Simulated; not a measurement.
Single-point calculation of Fe

- system: Fe (Im-3m, 1 atom in the cell)
- method: DFT, LDA, all-electron PAW with datasets made for the crystal, scalar-relativistic, spin-polarised

It belongs to a series of runs on one base structure; here: volume scaled by 1, crystal datasets. Figures and captions count atoms from 1; the log counts them from 0 in places.

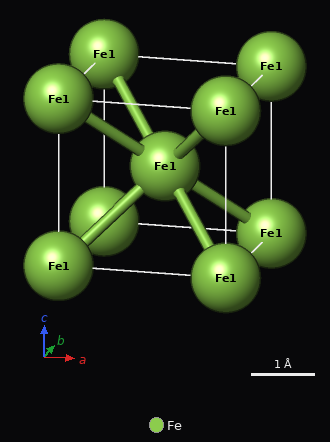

*The input geometry (ball-and-stick view of the cell 2 times as large as that of the calculation, set on its symmetry axes, seen slightly off an axis; atoms are numbered from 1 in the order of the input). An atom can appear more than once, as a periodic image.*

Near neighbours in the periodic cell (some may lie outside the picture): Fe has 8 Fe at 2.38 Å.

The input
```yaml
crystal:
  lattice:
    - [-1.3757097536, 1.3757097536, 1.3757097536]
    - [1.3757097536, -1.3757097536, 1.3757097536]
    - [1.3757097536, 1.3757097536, -1.3757097536]
  atoms:
    - { symbol: Fe, position: [0.0, 0.0, 0.0], spin: 2.5 }
magnetization:
  spin_polarized: true
kpoints:
  mp_grid: { grid: [21, 21, 21] }
scf:
  occupations: { method: fermi_dirac, width: 0.05 }
hamiltonian:
  xc: lda
  pseudopotentials: { kind: all_electron, datasets: crystal }
output:
  forces: true
  stress: true
  eigenvalues: true
```

Launched with:
```bash
dft run input.yaml --threads 1 --pin off --max-ram 3072MiB --backend cpu --events-out ev --progress --plain --runs-dir out
```

The program's output
```
hamiltonian.pseudopotentials.datasets: crystal makes datasets for this crystal and solves the spheres of its atoms anew in each pass: cutoff 340.0 eV, the density's 1360.0 eV; recipe 380a7b00f8e0.33, for an error of 0.50 meV an atom under PBE, 0.5 meV for the cell; an energy difference from a run of another recipe may be off by several times the error for the cell, under r2SCAN by more, where some 0.1 meV an atom stays at smaller errors; Fe in spheres of 1.191 Å, 16 of its electrons in bands
Engine: dft, aarch64-unknown-linux-gnu
Pseudopotentials: kind: all_electron
Pseudopotential: Fe, paw, valence charge 16, recommended cutoff 340 eV (normal), crystal/all_electron/lda/scalar/gaussian/Fe, Koelling and Harmon's equation, gaussian nucleus
Functional definition: SPW92
  exchange = slater_x
  correlation = pw_c
a search for the magnetic state begins, with frozen cores and fixed partial waves. It gives no result and prints no iterations
the search for the magnetic state of this step took 9 SCF iterations with frozen cores. It stayed in its first state, in which the spheres begin
Crystal: 1 atoms, lattice volume = 10.415 Å³
Basis set: ecut = 340 eV, 141 PW (Γ)
Bands: 14, of which v1, the nominal top of the filled ones, is band 8 counted from 1 (7 counted from 0)
Symmetry: 48 space group operations
Space group: Im-3m (ITA 229), of the structure as read, at distance tolerance 2.2e-5 Å
Magnetic group: BNS 229.140 (UNI 1642), of the structure as read, at distance tolerance 2.2e-5 Å
k-points: 286 of 9261
Non-local potential: Fe, projectors of the file, l = 0: 2, l = 1: 2, l = 2: 2
PAW form: soft (Blöchl's): semilocal exchange-correlation on the pseudo side does not see the compensation charge
PAW one-centre angular grid: Fe, 590 points (default); XC on its mesh's 1889 points in the sphere
Initial density: read from a saved state, or passed on in memory by an earlier SCF of this step, an earlier step, the calling program or the single point that the run made first
Starting moments: Σ|m| = 2.5 μB on 1 of 1 site; this step starts from the density that it was given
Initial wavefunctions: pseudopotential atomic-orbital guess
Functional: x = slater, c = lda
iter 1 solved again at ethr=5.03e-5 eV; its pass at ethr=1.00e-1 eV (dr2=8.05e-3 eV) is discarded
SCF iter   1: F=—  HF=-34573.714219 eV  |F-HF|=—  |Δ(HF+E_count)|=         —  Δρ=1.37e-2 (↑1.37e-2 ↓5.18e-3)  dr2=9.68e-3  dr2_m=1.83e-3  M=2.016 μB ∫|m|=2.061 μB  β_m=0.30  ethr=5.03e-5  ⟨swp⟩=3.4  Hψ=48825  notcnv=0
preconditioner: auto → none  [metal: Δε(μ)=0.002 eV  Ē_g=16.144 eV  σ=0.050 eV  W_gap=0.01  n_scr=0 (ndim 8)  ℏωp=32.5 eV  f_vac=0.000  D(μ)=0.96/eV (n_scr^D=12)]
SCF iter   2: F=—  HF=-34573.678109 eV  |F-HF|=—  |Δ(HF+E_count)|=   3.61e-2  Δρ=1.66e-2 (↑1.66e-2 ↓7.20e-3)  dr2=2.83e-2  dr2_m=2.27e-3  M=1.999 μB ∫|m|=2.045 μB  β_m=0.44  ethr=5.03e-5  ⟨swp⟩=3.0  Hψ=19090  notcnv=0
SCF iter   3: F=—  HF=-34573.664103 eV  |F-HF|=—  |Δ(HF+E_count)|=   1.40e-2  Δρ=3.84e-3 (↑3.84e-3 ↓1.80e-3)  dr2=9.96e-4  dr2_m=2.00e-4  M=2.009 μB ∫|m|=2.054 μB  β_m=0.48  ethr=5.03e-5  ⟨swp⟩=2.6  Hψ=15482  notcnv=0
SCF iter   4: F=—  HF=-34573.660690 eV  |F-HF|=—  |Δ(HF+E_count)|=   3.41e-3  Δρ=8.65e-4 (↑8.65e-4 ↓7.04e-4)  dr2=1.00e-4  dr2_m=1.90e-5  M=2.005 μB ∫|m|=2.049 μB  β_m=0.74  ethr=6.22e-6  ⟨swp⟩=3.0  Hψ=17069  notcnv=0
iter 5 solved again at ethr=1.13e-8 eV; its pass at ethr=6.26e-7 eV (dr2=1.80e-6 eV) is discarded
SCF iter   5: F=—  HF=-34573.661958 eV  |F-HF|=—  |Δ(HF+E_count)|=   1.27e-3  Δρ=1.66e-4 (↑1.57e-4 ↓1.66e-4)  dr2=1.81e-6  dr2_m=1.38e-7  M=2.005 μB ∫|m|=2.049 μB  β_m=0.74  ethr=1.13e-8  ⟨swp⟩=2.0  Hψ=29477  notcnv=0
SCF iter   6: F=—  HF=-34573.661959 eV  |F-HF|=—  |Δ(HF+E_count)|=   9.98e-7  Δρ=4.06e-5 (↑4.06e-5 ↓3.91e-5)  dr2=1.23e-7  dr2_m=2.43e-8  M=2.005 μB ∫|m|=2.049 μB  β_m=0.87  ethr=1.13e-8  ⟨swp⟩=2.0  Hψ=12739  notcnv=0
SCF iter   7: F=-34573.661959 eV  HF=-34573.661959 eV  |F-HF|=5.97e-10  |Δ(HF+E_count)|=   9.41e-8  Δρ=1.28e-5 (↑1.28e-5 ↓9.92e-6)  dr2=1.42e-8  dr2_m=3.31e-9  M=2.005 μB ∫|m|=2.049 μB  ethr=7.72e-10  ⟨swp⟩=2.0  Hψ=12739  notcnv=0
16 of the run's printed levels, from 43.07 eV on, may lie off, as they stand: their residual norms reach 0.94 eV (residual_norms_ev in the JSON report holds each one's)
SCF 1 converged in 7 iterations: F = -34573.661959 eV  dr2 = 1.42e-8
  Residual-converged pass: ⟨swp⟩=3.0  Hψ=15552  notcnv=0  max |occ|·‖R‖ = 3.7e-6 eV (tolerance 3.7e-6 eV)  dr2=1.46e-8  dr2_m=3.36e-9  dr2_onsite=1.65e-8  max |Δocc| = 3.6e-11
  greatest PAW one-centre occupation: 1.003 electrons in one spin orbital (limit 2), on the Fe atom at site 0 (counted from 0), in its partial waves of l = 1
```

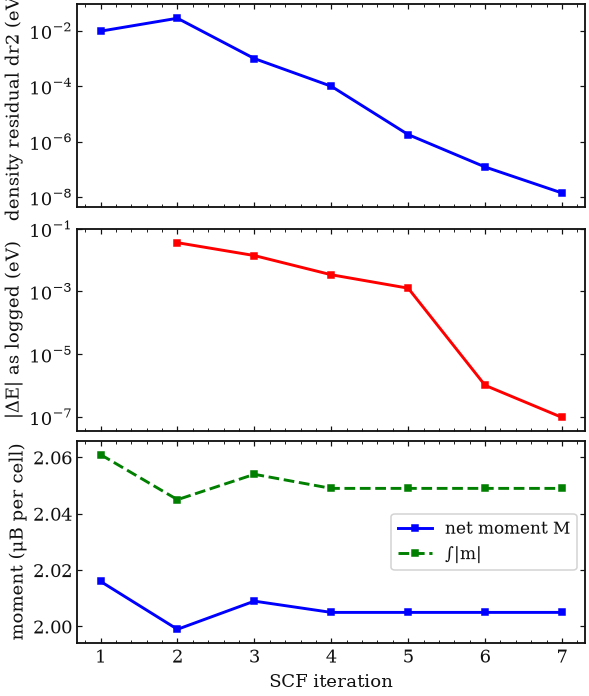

*Convergence of the self-consistent field: density residual dr2, size of the energy change and magnetic moment against the SCF iteration.*

The residual comes down, with one marked jump up, by a factor of about 3, at step 2. The net moment stays at 2.0 μB per cell.

```
SCF converged after 7 iterations
Magnetization: 2.0053 μB (9.0027 up, 6.9973 down)
Absolute magnetization: 2.0492 μB (∫|ρ↑−ρ↓|)
Spin contamination: -0.0063 ħ² per cell (⟨S²⟩ above its minimum at these occupations)
Per-site moments (μB) at R_I (Å): [(2.005730753100055, 0.9829046657525953)]
Free energy (F): -34573.661959 eV
Harris-Foulkes:  -34573.661959 eV  (|F-HF|=5.97e-10)
Internal energy: -34573.654097 eV  (E = F + TS)
E sigma→0 (E₀):  -34573.658028 eV
Entropy (-TS):   -0.007863 eV (-7.863 meV/atom)
Past the cutoff: the bands carry plane waves up to 1.75 times it, of which those up to 1.5 times it add -0.000847 eV an atom, each by itself; the spheres take 0.000375 eV an atom off the energy for waves past 1.75 times it
By the cutoff:   a pressure is off by up to 0.011 GPa (1.2 times the spheres' own share and the shells' term, over an atom's volume, and 0.004 GPa: a bound that held against runs at twice the plane waves)
Past the cutoffs: a stress includes 0.0007 GPa for waves and charges beyond them, in addition to the slope of what the spheres take
In the spheres:  the bands' charges fall short by 6.3e-7 e at most (sound up to 1e-3)
Fermi energy:    20.444376 eV
--- Per-component energies (eV) ---
  E_band       = -181.806329
  E_kinetic    = 164.351656
  E_local      = -1286.604491  (includes V_loc(G=0)·N_el)
  E_nonlocal   = -269.872915
  E_hartree    = 687.550970
  E_xc         = -52.232720
  E_vxc        = -68.248400  (∫ρ·V_xc dr)
  E_paw        = -35331.933642  (= ΣΔE_a)
  E_vpaw       = -4049.520549  (= ΣTr[D̂ρ^β])
  E_ewald      = -2437.894306
  E_smearing   = -0.007863  (= −TS)
  E_closure    = 3952.981352  (closes the sum)
  Σ components = -34573.661959   (vs F -34573.661959, Δ=0.00e0)
  The terms above E_closure are by the made datasets' own strengths, without shells solved beside the bands.
--- Forces (eV/Å), atoms counted from 1 ---
  atom   1  Fe    -0.00000000    -0.00000000    -0.00000000
  max |Σ_I F_I| component: 7.19e-32 eV/Å
--- Stress (GPa, compression-positive) ---
       -0.154976      -0.000000      -0.000000
       -0.000000      -0.154976       0.000000
        0.000000      -0.000000      -0.154976
  P = ⅓ Tr σ = -0.1550 GPa (-1.550 kbar)
--- Band table (eV; the first three rows and the last of 572) ---
  k-point 0 ↑: bands = ["-66.9668", "-33.0585", "-33.0585", "-33.0585", "11.2453", "17.8954", "17.8954", "17.8954", "19.4418", "19.4418", "45.3334"]
  k-point 1 ↑: bands = ["-66.9641", "-33.0716", "-33.0627", "-33.0585", "11.3466", "17.8647", "17.8928", "17.9538", "19.4094", "19.4441", "44.8260"]
  k-point 2 ↑: bands = ["-66.9564", "-33.1096", "-33.0751", "-33.0586", "11.6453", "17.7759", "17.8785", "18.1261", "19.3280", "19.4515", "43.5199"]
  k-point 285 ↓: bands = ["-64.4628", "-31.2653", "-31.2628", "-31.2628", "16.5519", "16.5551", "22.6028", "22.6028", "22.6451", "30.8466", "31.2577"]
```

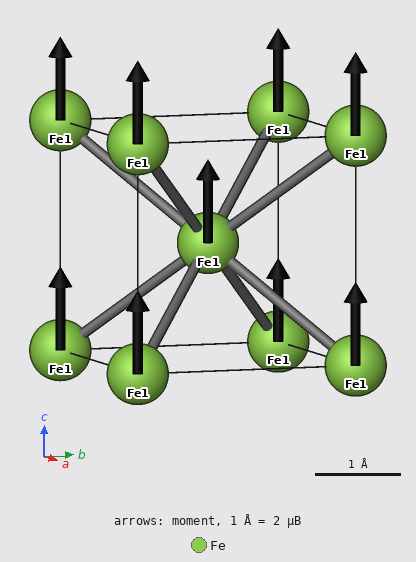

*Magnetic moments of the sites as black arrows (ball-and-stick view of the cell 2 times as large as that of the calculation, set on its symmetry axes, seen slightly off an axis; atoms are numbered from 1 in the order of the input); small moments hardly show. The run is collinear, so the axis drawn is arbitrary.*

Site moments: Fe1 (2.01 μB). They are counted near the atoms and needn't add up to the moment of the cell.

Summary

| quantity | value |
| --- | --- |
| outcome | converged |
| space group (tolerance 0.01 Å) | Im-3m (229) |
| electrons in bands (core shells apart) | 16 |
| free energy | −34573.6620 eV |
| Fermi energy | 20.444 eV |
| net moment of the cell | 2.01 μB |
| integrated absolute moment | 2.05 μB |
| pressure | −0.15 GPa |
| largest force (length of the vector) | under 0.001 eV/Å |
| hardware | 1 thread of Arm Neoverse V2, 112 GiB of memory available, shared host |
| wall time | 25 s |
| peak memory | 0.67 GiB |

Notes

The program warns: some printed levels are not accurate.
